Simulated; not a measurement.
# Run report: CH₆AlGaOSi, molecular dynamics (part 1 of 5)

The run: molecular dynamics of CH₆AlGaOSi. Method and program: RKS revPBE/def2-SVP.

It belongs to a series of runs on one base structure; here: dynamics from the highest image of the converged band. Figures and captions count atoms from 1; the log counts them from 0 in places.

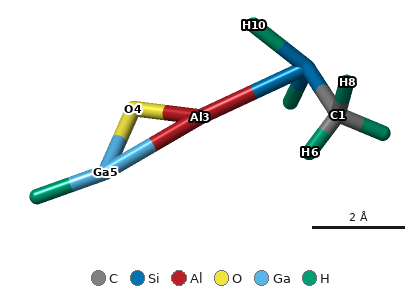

The starting structure (stick view, seen at a tilt; atoms are numbered from 1 in the order of the input). Sticks mark near contacts.

## The input
```yaml
crystal:
  periodic: [false, false, false]
  atoms:
    - { symbol: C, position_ang: [-0.650096, 1.196465, 1.810177] }
    - { symbol: Si, position_ang: [1.109824, 0.728589, 1.171456] }
    - { symbol: Al, position_ang: [0.293154, -0.590871, -0.895553] }
    - { symbol: O, position_ang: [1.050279, -1.464721, -2.212051] }
    - { symbol: Ga, position_ang: [-0.779668, -1.76021, -2.722014] }
    - { symbol: H, position_ang: [-1.520486, 0.739557, 1.302505] }
    - { symbol: H, position_ang: [-0.68544, 0.931303, 2.886508] }
    - { symbol: H, position_ang: [-0.740271, 2.299956, 1.739984] }
    - { symbol: H, position_ang: [1.45879, -0.750856, 1.144853] }
    - { symbol: H, position_ang: [1.517977, 1.28484, -0.183077] }
    - { symbol: H, position_ang: [-1.054052, -2.614063, -4.042797] }
basis:
  gaussian: { orbitals: def2-SVP }
hamiltonian:
  xc: revpbe
md:
  timestep: 0.5
  n_steps: 200
  ensemble: nve
  temperature: 300.0
  initial_velocities: maxwell_boltzmann
  seed: 10292
```

Machine: 2 threads of Arm Neoverse V1, 24 GiB of memory available, shared host.

Launched with:
```bash
dft run input.yaml --threads 2 --pin off --max-ram 3072MiB --backend cpu --events-out ev --progress --plain --runs-dir out
```

## What the program printed
```
Engine: dft, aarch64-unknown-linux-gnu
Functional definition: revPBE
  parameter kappa = 1.245
  parameter beta = 0.06672455060314922
  exchange = pbe_x(kappa = kappa, mu = beta*pi^2/3)
  correlation = pbe_c(beta = beta)
1393 factors; their error is unknown
mean field evaluation 1: about -69996.3413 eV, gradient 8.8e1 eV
mean field evaluation 2: about -69810.7826 eV, gradient 2.1e2 eV
mean field evaluation 4: about -70011.0962 eV, gradient 2.0e1 eV
mean field evaluation 8: about -70012.5395 eV, gradient 1.4e0 eV
mean field evaluation 16: about -70012.4616 eV, gradient 2.0e-3 eV
mean field -70012.46156796 eV, -2572.9105064716 hartree, gradient 5.4e-5 eV, S^2 0.000000; 0 other end points of the search recorded, 0 dependent functions left out
the calculation of the forces begins
reference -70012.46162740 eV, -2572.9105086560 hartree; 39, 39 occupied and 87, 87 virtual orbitals, 1393 factors
md step     0: t =     0.00 fs  T =   300.0 K  F+E_penalty+E_count = -70012.46156796 eV  E_kin = 0.349002 eV  conserved = -70012.11256596 eV  (31 SCF iters)
these checks for a lower state are left out or cut short: starts, cluster_reference, orbital_swaps, neighbouring_geometries, increment
1393 factors; their error is unknown
mean field -70012.45714552 eV, -2572.9103439501 hartree, gradient 2.5e-5 eV, S^2 0.000000; 0 other end points of the search recorded, 0 dependent functions left out
the calculation of the forces begins
reference -70012.45720497 eV, -2572.9103461345 hartree; 39, 39 occupied and 87, 87 virtual orbitals, 1393 factors
md step     1: t =     0.50 fs  T =   296.2 K  F+E_penalty+E_count = -70012.45714552 eV  E_kin = 0.344635 eV  conserved = -70012.11251016 eV  (33 SCF iters)
[... from here on the SCF iterations and repeated set-up lines of each step are left out, up to the last step ...]
md step     2: t =     1.00 fs  T =   285.2 K  F+E_penalty+E_count = -70012.44416998 eV  E_kin = 0.331818 eV  conserved = -70012.11235247 eV  (33 SCF iters)
md step     3: t =     1.50 fs  T =   269.0 K  F+E_penalty+E_count = -70012.42512459 eV  E_kin = 0.312993 eV  conserved = -70012.11213202 eV  (33 SCF iters)
md step     4: t =     2.00 fs  T =   250.6 K  F+E_penalty+E_count = -70012.40346406 eV  E_kin = 0.291553 eV  conserved = -70012.11191075 eV  (33 SCF iters)
md step     5: t =     2.50 fs  T =   232.9 K  F+E_penalty+E_count = -70012.38264880 eV  E_kin = 0.270897 eV  conserved = -70012.11175167 eV  (33 SCF iters)
md step     6: t =     3.00 fs  T =   217.9 K  F+E_penalty+E_count = -70012.36517191 eV  E_kin = 0.253479 eV  conserved = -70012.11169340 eV  (33 SCF iters)
md step     7: t =     3.50 fs  T =   206.5 K  F+E_penalty+E_count = -70012.35196028 eV  E_kin = 0.240225 eV  conserved = -70012.11173511 eV  (33 SCF iters)
md step     8: t =     4.00 fs  T =   198.2 K  F+E_penalty+E_count = -70012.34238382 eV  E_kin = 0.230544 eV  conserved = -70012.11183943 eV  (33 SCF iters)
md step     9: t =     4.50 fs  T =   191.6 K  F+E_penalty+E_count = -70012.33482539 eV  E_kin = 0.222874 eV  conserved = -70012.11195140 eV  (33 SCF iters)
md step    10: t =     5.00 fs  T =   185.2 K  F+E_penalty+E_count = -70012.32751935 eV  E_kin = 0.215495 eV  conserved = -70012.11202420 eV  (33 SCF iters)
md step    11: t =     5.50 fs  T =   178.2 K  F+E_penalty+E_count = -70012.31928747 eV  E_kin = 0.207253 eV  conserved = -70012.11203411 eV  (34 SCF iters)
md step    12: t =     6.00 fs  T =   170.1 K  F+E_penalty+E_count = -70012.30992320 eV  E_kin = 0.197939 eV  conserved = -70012.11198436 eV  (33 SCF iters)
md step    13: t =     6.50 fs  T =   161.8 K  F+E_penalty+E_count = -70012.30015792 eV  E_kin = 0.188259 eV  conserved = -70012.11189869 eV  (33 SCF iters)
md step    14: t =     7.00 fs  T =   154.3 K  F+E_penalty+E_count = -70012.29130046 eV  E_kin = 0.179489 eV  conserved = -70012.11181136 eV  (34 SCF iters)
md step    15: t =     7.50 fs  T =   148.7 K  F+E_penalty+E_count = -70012.28470971 eV  E_kin = 0.172956 eV  conserved = -70012.11175376 eV  (33 SCF iters)
md step    16: t =     8.00 fs  T =   145.7 K  F+E_penalty+E_count = -70012.28128101 eV  E_kin = 0.169531 eV  conserved = -70012.11175037 eV  (33 SCF iters)
md step    17: t =     8.50 fs  T =   145.5 K  F+E_penalty+E_count = -70012.28106962 eV  E_kin = 0.169260 eV  conserved = -70012.11180976 eV  (34 SCF iters)
md step    18: t =     9.00 fs  T =   147.2 K  F+E_penalty+E_count = -70012.28315445 eV  E_kin = 0.171231 eV  conserved = -70012.11192362 eV  (33 SCF iters)
md step    19: t =     9.50 fs  T =   149.3 K  F+E_penalty+E_count = -70012.28577222 eV  E_kin = 0.173704 eV  conserved = -70012.11206795 eV  (34 SCF iters)
md step    20: t =    10.00 fs  T =   150.0 K  F+E_penalty+E_count = -70012.28670265 eV  E_kin = 0.174496 eV  conserved = -70012.11220621 eV  (34 SCF iters)
md step    21: t =    10.50 fs  T =   147.5 K  F+E_penalty+E_count = -70012.28384090 eV  E_kin = 0.171541 eV  conserved = -70012.11229971 eV  (34 SCF iters)
md step    22: t =    11.00 fs  T =   140.6 K  F+E_penalty+E_count = -70012.27582627 eV  E_kin = 0.163514 eV  conserved = -70012.11231203 eV  (34 SCF iters)
md step    23: t =    11.50 fs  T =   129.2 K  F+E_penalty+E_count = -70012.26258621 eV  E_kin = 0.150360 eV  conserved = -70012.11222585 eV  (34 SCF iters)
md step    24: t =    12.00 fs  T =   114.8 K  F+E_penalty+E_count = -70012.24559395 eV  E_kin = 0.133543 eV  conserved = -70012.11205071 eV  (34 SCF iters)
md step    25: t =    12.50 fs  T =    99.6 K  F+E_penalty+E_count = -70012.22769242 eV  E_kin = 0.115865 eV  conserved = -70012.11182780 eV  (34 SCF iters)
md step    26: t =    13.00 fs  T =    86.7 K  F+E_penalty+E_count = -70012.21243370 eV  E_kin = 0.100812 eV  conserved = -70012.11162149 eV  (34 SCF iters)
md step    27: t =    13.50 fs  T =    78.7 K  F+E_penalty+E_count = -70012.20307829 eV  E_kin = 0.091582 eV  conserved = -70012.11149644 eV  (34 SCF iters)
md step    28: t =    14.00 fs  T =    77.5 K  F+E_penalty+E_count = -70012.20159372 eV  E_kin = 0.090101 eV  conserved = -70012.11149279 eV  (34 SCF iters)
md step    29: t =    14.50 fs  T =    82.9 K  F+E_penalty+E_count = -70012.20804441 eV  E_kin = 0.096436 eV  conserved = -70012.11160824 eV  (34 SCF iters)
md step    30: t =    15.00 fs  T =    93.5 K  F+E_penalty+E_count = -70012.22063109 eV  E_kin = 0.108830 eV  conserved = -70012.11180092 eV  (34 SCF iters)
md step    31: t =    15.50 fs  T =   106.9 K  F+E_penalty+E_count = -70012.23634354 eV  E_kin = 0.124338 eV  conserved = -70012.11200602 eV  (34 SCF iters)
md step    32: t =    16.00 fs  T =   120.2 K  F+E_penalty+E_count = -70012.25194480 eV  E_kin = 0.139779 eV  conserved = -70012.11216533 eV  (34 SCF iters)
md step    33: t =    16.50 fs  T =   131.2 K  F+E_penalty+E_count = -70012.26488716 eV  E_kin = 0.152644 eV  conserved = -70012.11224292 eV  (34 SCF iters)
md step    34: t =    17.00 fs  T =   138.9 K  F+E_penalty+E_count = -70012.27387783 eV  E_kin = 0.161644 eV  conserved = -70012.11223379 eV  (34 SCF iters)
md step    35: t =    17.50 fs  T =   143.4 K  F+E_penalty+E_count = -70012.27897570 eV  E_kin = 0.166818 eV  conserved = -70012.11215730 eV  (34 SCF iters)
md step    36: t =    18.00 fs  T =   145.5 K  F+E_penalty+E_count = -70012.28129090 eV  E_kin = 0.169241 eV  conserved = -70012.11204968 eV  (34 SCF iters)
md step    37: t =    18.50 fs  T =   146.6 K  F+E_penalty+E_count = -70012.28243771 eV  E_kin = 0.170490 eV  conserved = -70012.11194754 eV  (34 SCF iters)
md step    38: t =    19.00 fs  T =   147.9 K  F+E_penalty+E_count = -70012.28394805 eV  E_kin = 0.172066 eV  conserved = -70012.11188180 eV  (34 SCF iters)
md step    39: t =    19.50 fs  T =   150.4 K  F+E_penalty+E_count = -70012.28679548 eV  E_kin = 0.174926 eV  conserved = -70012.11186914 eV  (33 SCF iters)
md step    40: t =    20.00 fs  T =   154.1 K  F+E_penalty+E_count = -70012.29114276 eV  E_kin = 0.179236 eV  conserved = -70012.11190670 eV  (33 SCF iters)
md step    41: t =    20.50 fs  T =   158.5 K  F+E_penalty+E_count = -70012.29636229 eV  E_kin = 0.184383 eV  conserved = -70012.11197945 eV  (33 SCF iters)
md step    42: t =    21.00 fs  T =   162.7 K  F+E_penalty+E_count = -70012.30129066 eV  E_kin = 0.189230 eV  conserved = -70012.11206024 eV  (34 SCF iters)
md step    43: t =    21.50 fs  T =   165.5 K  F+E_penalty+E_count = -70012.30466612 eV  E_kin = 0.192549 eV  conserved = -70012.11211702 eV  (34 SCF iters)
md step    44: t =    22.00 fs  T =   166.3 K  F+E_penalty+E_count = -70012.30563558 eV  E_kin = 0.193515 eV  conserved = -70012.11212059 eV  (35 SCF iters)
md step    45: t =    22.50 fs  T =   165.2 K  F+E_penalty+E_count = -70012.30419510 eV  E_kin = 0.192139 eV  conserved = -70012.11205646 eV  (35 SCF iters)
md step    46: t =    23.00 fs  T =   162.9 K  F+E_penalty+E_count = -70012.30139817 eV  E_kin = 0.189465 eV  conserved = -70012.11193365 eV  (34 SCF iters)
md step    47: t =    23.50 fs  T =   161.1 K  F+E_penalty+E_count = -70012.29919882 eV  E_kin = 0.187412 eV  conserved = -70012.11178690 eV  (34 SCF iters)
md step    48: t =    24.00 fs  T =   161.8 K  F+E_penalty+E_count = -70012.29990085 eV  E_kin = 0.188234 eV  conserved = -70012.11166718 eV  (34 SCF iters)
md step    49: t =    24.50 fs  T =   166.5 K  F+E_penalty+E_count = -70012.30536292 eV  E_kin = 0.193740 eV  conserved = -70012.11162289 eV  (34 SCF iters)
md step    50: t =    25.00 fs  T =   175.9 K  F+E_penalty+E_count = -70012.31626472 eV  E_kin = 0.204589 eV  conserved = -70012.11167571 eV  (34 SCF iters)
md step    51: t =    25.50 fs  T =   189.1 K  F+E_penalty+E_count = -70012.33177769 eV  E_kin = 0.219968 eV  conserved = -70012.11180946 eV  (34 SCF iters)
md step    52: t =    26.00 fs  T =   204.4 K  F+E_penalty+E_count = -70012.34981082 eV  E_kin = 0.237833 eV  conserved = -70012.11197797 eV  (34 SCF iters)
md step    53: t =    26.50 fs  T =   219.7 K  F+E_penalty+E_count = -70012.36772437 eV  E_kin = 0.255599 eV  conserved = -70012.11212526 eV  (35 SCF iters)
md step    54: t =    27.00 fs  T =   232.9 K  F+E_penalty+E_count = -70012.38319387 eV  E_kin = 0.270984 eV  conserved = -70012.11220972 eV  (34 SCF iters)
md step    55: t =    27.50 fs  T =   243.0 K  F+E_penalty+E_count = -70012.39486731 eV  E_kin = 0.282650 eV  conserved = -70012.11221702 eV  (34 SCF iters)
md step    56: t =    28.00 fs  T =   249.7 K  F+E_penalty+E_count = -70012.40260708 eV  E_kin = 0.290447 eV  conserved = -70012.11215962 eV  (34 SCF iters)
md step    57: t =    28.50 fs  T =   253.8 K  F+E_penalty+E_count = -70012.40730952 eV  E_kin = 0.295244 eV  conserved = -70012.11206518 eV  (34 SCF iters)
md step    58: t =    29.00 fs  T =   256.6 K  F+E_penalty+E_count = -70012.41046183 eV  E_kin = 0.298493 eV  conserved = -70012.11196931 eV  (34 SCF iters)
md step    59: t =    29.50 fs  T =   259.4 K  F+E_penalty+E_count = -70012.41361859 eV  E_kin = 0.301723 eV  conserved = -70012.11189523 eV  (34 SCF iters)
md step    60: t =    30.00 fs  T =   263.2 K  F+E_penalty+E_count = -70012.41800303 eV  E_kin = 0.306147 eV  conserved = -70012.11185563 eV  (33 SCF iters)
md step    61: t =    30.50 fs  T =   268.6 K  F+E_penalty+E_count = -70012.42429738 eV  E_kin = 0.312447 eV  conserved = -70012.11184990 eV  (33 SCF iters)
md step    62: t =    31.00 fs  T =   275.7 K  F+E_penalty+E_count = -70012.43263673 eV  E_kin = 0.320767 eV  conserved = -70012.11186925 eV  (33 SCF iters)
md step    63: t =    31.50 fs  T =   284.4 K  F+E_penalty+E_count = -70012.44274303 eV  E_kin = 0.330842 eV  conserved = -70012.11190133 eV  (33 SCF iters)
md step    64: t =    32.00 fs  T =   294.1 K  F+E_penalty+E_count = -70012.45412679 eV  E_kin = 0.342194 eV  conserved = -70012.11193273 eV  (33 SCF iters)
md step    65: t =    32.50 fs  T =   304.6 K  F+E_penalty+E_count = -70012.46630479 eV  E_kin = 0.354353 eV  conserved = -70012.11195189 eV  (33 SCF iters)
md step    66: t =    33.00 fs  T =   315.5 K  F+E_penalty+E_count = -70012.47899537 eV  E_kin = 0.367045 eV  conserved = -70012.11195000 eV  (33 SCF iters)
md step    67: t =    33.50 fs  T =   326.9 K  F+E_penalty+E_count = -70012.49225803 eV  E_kin = 0.380333 eV  conserved = -70012.11192542 eV  (33 SCF iters)
md step    68: t =    34.00 fs  T =   339.2 K  F+E_penalty+E_count = -70012.50651282 eV  E_kin = 0.394626 eV  conserved = -70012.11188707 eV  (33 SCF iters)
md step    69: t =    34.50 fs  T =   352.9 K  F+E_penalty+E_count = -70012.52237868 eV  E_kin = 0.410521 eV  conserved = -70012.11185749 eV  (33 SCF iters)
md step    70: t =    35.00 fs  T =   368.3 K  F+E_penalty+E_count = -70012.54031374 eV  E_kin = 0.428448 eV  conserved = -70012.11186547 eV  (33 SCF iters)
md step    71: t =    35.50 fs  T =   385.3 K  F+E_penalty+E_count = -70012.56016738 eV  E_kin = 0.448234 eV  conserved = -70012.11193348 eV  (33 SCF iters)
md step    72: t =    36.00 fs  T =   403.0 K  F+E_penalty+E_count = -70012.58085134 eV  E_kin = 0.468791 eV  conserved = -70012.11206063 eV  (34 SCF iters)
md step    73: t =    36.50 fs  T =   419.6 K  F+E_penalty+E_count = -70012.60035527 eV  E_kin = 0.488135 eV  conserved = -70012.11222072 eV  (34 SCF iters)
md step    74: t =    37.00 fs  T =   433.1 K  F+E_penalty+E_count = -70012.61616825 eV  E_kin = 0.503800 eV  conserved = -70012.11236865 eV  (34 SCF iters)
md step    75: t =    37.50 fs  T =   441.4 K  F+E_penalty+E_count = -70012.62597596 eV  E_kin = 0.513516 eV  conserved = -70012.11245963 eV  (34 SCF iters)
md step    76: t =    38.00 fs  T =   443.4 K  F+E_penalty+E_count = -70012.62834924 eV  E_kin = 0.515879 eV  conserved = -70012.11247016 eV  (33 SCF iters)
md step    77: t =    38.50 fs  T =   439.0 K  F+E_penalty+E_count = -70012.62313877 eV  E_kin = 0.510739 eV  conserved = -70012.11239949 eV  (33 SCF iters)
md step    78: t =    39.00 fs  T =   429.1 K  F+E_penalty+E_count = -70012.61146758 eV  E_kin = 0.499193 eV  conserved = -70012.11227461 eV  (33 SCF iters)
md step    79: t =    39.50 fs  T =   415.4 K  F+E_penalty+E_count = -70012.59533660 eV  E_kin = 0.483204 eV  conserved = -70012.11213276 eV  (33 SCF iters)
md step    80: t =    40.00 fs  T =   399.7 K  F+E_penalty+E_count = -70012.57703913 eV  E_kin = 0.465028 eV  conserved = -70012.11201114 eV  (34 SCF iters)
md step    81: t =    40.50 fs  T =   383.9 K  F+E_penalty+E_count = -70012.55857666 eV  E_kin = 0.446642 eV  conserved = -70012.11193458 eV  (34 SCF iters)
md step    82: t =    41.00 fs  T =   369.1 K  F+E_penalty+E_count = -70012.54125003 eV  E_kin = 0.429337 eV  conserved = -70012.11191320 eV  (34 SCF iters)
md step    83: t =    41.50 fs  T =   355.5 K  F+E_penalty+E_count = -70012.52549424 eV  E_kin = 0.413553 eV  conserved = -70012.11194091 eV  (34 SCF iters)
md step    84: t =    42.00 fs  T =   342.9 K  F+E_penalty+E_count = -70012.51095631 eV  E_kin = 0.398954 eV  conserved = -70012.11200191 eV  (33 SCF iters)
md step    85: t =    42.50 fs  T =   330.7 K  F+E_penalty+E_count = -70012.49674361 eV  E_kin = 0.384669 eV  conserved = -70012.11207418 eV  (33 SCF iters)
md step    86: t =    43.00 fs  T =   317.7 K  F+E_penalty+E_count = -70012.48177075 eV  E_kin = 0.369635 eV  conserved = -70012.11213543 eV  (33 SCF iters)
md step    87: t =    43.50 fs  T =   303.4 K  F+E_penalty+E_count = -70012.46512855 eV  E_kin = 0.352965 eV  conserved = -70012.11216382 eV  (33 SCF iters)
md step    88: t =    44.00 fs  T =   287.3 K  F+E_penalty+E_count = -70012.44642284 eV  E_kin = 0.334277 eV  conserved = -70012.11214543 eV  (32 SCF iters)
md step    89: t =    44.50 fs  T =   269.8 K  F+E_penalty+E_count = -70012.42599942 eV  E_kin = 0.313922 eV  conserved = -70012.11207697 eV  (32 SCF iters)
md step    90: t =    45.00 fs  T =   251.9 K  F+E_penalty+E_count = -70012.40498028 eV  E_kin = 0.293008 eV  conserved = -70012.11197257 eV  (32 SCF iters)
md step    91: t =    45.50 fs  T =   234.8 K  F+E_penalty+E_count = -70012.38503369 eV  E_kin = 0.273170 eV  conserved = -70012.11186356 eV  (32 SCF iters)
md step    92: t =    46.00 fs  T =   220.1 K  F+E_penalty+E_count = -70012.36788592 eV  E_kin = 0.256096 eV  conserved = -70012.11178955 eV  (33 SCF iters)
md step    93: t =    46.50 fs  T =   208.8 K  F+E_penalty+E_count = -70012.35470829 eV  E_kin = 0.242924 eV  conserved = -70012.11178389 eV  (33 SCF iters)
md step    94: t =    47.00 fs  T =   200.9 K  F+E_penalty+E_count = -70012.34561717 eV  E_kin = 0.233764 eV  conserved = -70012.11185359 eV  (33 SCF iters)
md step    95: t =    47.50 fs  T =   195.6 K  F+E_penalty+E_count = -70012.33955677 eV  E_kin = 0.227579 eV  conserved = -70012.11197795 eV  (33 SCF iters)
md step    96: t =    48.00 fs  T =   191.3 K  F+E_penalty+E_count = -70012.33465439 eV  E_kin = 0.222547 eV  conserved = -70012.11210711 eV  (33 SCF iters)
md step    97: t =    48.50 fs  T =   186.3 K  F+E_penalty+E_count = -70012.32896400 eV  E_kin = 0.216776 eV  conserved = -70012.11218812 eV  (33 SCF iters)
md step    98: t =    49.00 fs  T =   179.7 K  F+E_penalty+E_count = -70012.32127364 eV  E_kin = 0.209087 eV  conserved = -70012.11218622 eV  (33 SCF iters)
md step    99: t =    49.50 fs  T =   171.5 K  F+E_penalty+E_count = -70012.31164161 eV  E_kin = 0.199544 eV  conserved = -70012.11209761 eV  (35 SCF iters)
md step   100: t =    50.00 fs  T =   162.9 K  F+E_penalty+E_count = -70012.30145091 eV  E_kin = 0.189499 eV  conserved = -70012.11195149 eV  (33 SCF iters)
md step   101: t =    50.50 fs  T =   155.7 K  F+E_penalty+E_count = -70012.29297239 eV  E_kin = 0.181177 eV  conserved = -70012.11179500 eV  (33 SCF iters)
md step   102: t =    51.00 fs  T =   152.1 K  F+E_penalty+E_count = -70012.28863450 eV  E_kin = 0.176958 eV  conserved = -70012.11167600 eV  (33 SCF iters)
md step   103: t =    51.50 fs  T =   153.6 K  F+E_penalty+E_count = -70012.29027578 eV  E_kin = 0.178647 eV  conserved = -70012.11162893 eV  (32 SCF iters)
md step   104: t =    52.00 fs  T =   160.7 K  F+E_penalty+E_count = -70012.29862095 eV  E_kin = 0.186958 eV  conserved = -70012.11166332 eV  (33 SCF iters)
md step   105: t =    52.50 fs  T =   173.1 K  F+E_penalty+E_count = -70012.31311787 eV  E_kin = 0.201351 eV  conserved = -70012.11176734 eV  (33 SCF iters)
md step   106: t =    53.00 fs  T =   189.3 K  F+E_penalty+E_count = -70012.33211325 eV  E_kin = 0.220199 eV  conserved = -70012.11191415 eV  (32 SCF iters)
md step   107: t =    53.50 fs  T =   207.3 K  F+E_penalty+E_count = -70012.35326486 eV  E_kin = 0.241193 eV  conserved = -70012.11207222 eV  (32 SCF iters)
md step   108: t =    54.00 fs  T =   225.1 K  F+E_penalty+E_count = -70012.37404949 eV  E_kin = 0.261839 eV  conserved = -70012.11221001 eV  (33 SCF iters)
md step   109: t =    54.50 fs  T =   240.7 K  F+E_penalty+E_count = -70012.39226346 eV  E_kin = 0.279961 eV  conserved = -70012.11230215 eV  (33 SCF iters)
md step   110: t =    55.00 fs  T =   252.8 K  F+E_penalty+E_count = -70012.40643073 eV  E_kin = 0.294099 eV  conserved = -70012.11233192 eV  (33 SCF iters)
md step   111: t =    55.50 fs  T =   261.1 K  F+E_penalty+E_count = -70012.41606235 eV  E_kin = 0.303766 eV  conserved = -70012.11229667 eV  (33 SCF iters)
md step   112: t =    56.00 fs  T =   266.0 K  F+E_penalty+E_count = -70012.42170109 eV  E_kin = 0.309493 eV  conserved = -70012.11220810 eV  (33 SCF iters)
md step   113: t =    56.50 fs  T =   268.7 K  F+E_penalty+E_count = -70012.42472004 eV  E_kin = 0.312624 eV  conserved = -70012.11209572 eV  (32 SCF iters)
```

The revPBE/def2-SVP dynamics run behind this (11 atoms in its input) took 9.5 min on 2 threads of Arm Neoverse V1. The machine was shared with other jobs. The program was a development build.
